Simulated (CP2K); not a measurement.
# The C K edge of cyanoallene in the gas phase

Cyanoallene (C₄H₃N) as a free molecule: its C 1s excitations, computed by linear-response time-dependent DFT in CP2K (PBE with 45 % exact exchange, aug-cc-pVDZ basis) at a relaxed geometry; the core level is corrected by the GW2X method. Each line is drawn as a Gaussian of 0.6 eV full width. Dashed lines mark the ionisation thresholds.

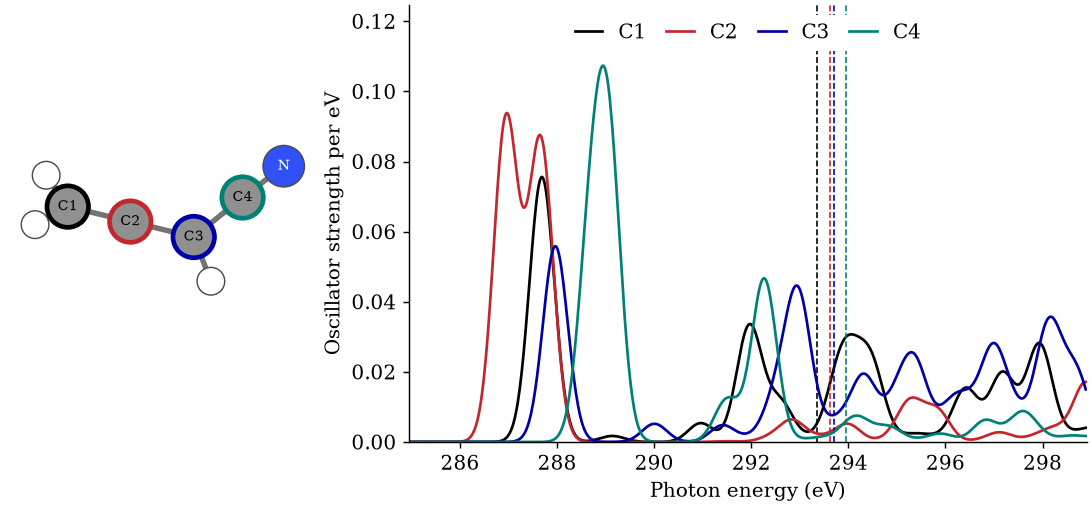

The first maxima lie at 287.0 eV for C2 (bonded to two C), 287.7 eV for C1 (bonded to C and two H), 288.0 eV for C3 (bonded to two C and H) and 288.9 eV for C4 (bonded to C and N). The level of C4 is the deepest: its ionisation energy, 293.9 eV, exceeds that of C1 by 0.6 eV. C 1s lines computed in this way lie anywhere from about right to 2.5 eV too high, depending on the molecule; vibrations are left out. Above the threshold the continuum is cut into single lines by the finite basis, so their positions mean little.

Cost of the run (CP2K, core-level spectrum, PBEh(45%), all-electron, C4H3N, 8 atoms, basis aug-cc-pVDZ): 30 s of wall time on 2 threads of Arm Neoverse V1, shared host.
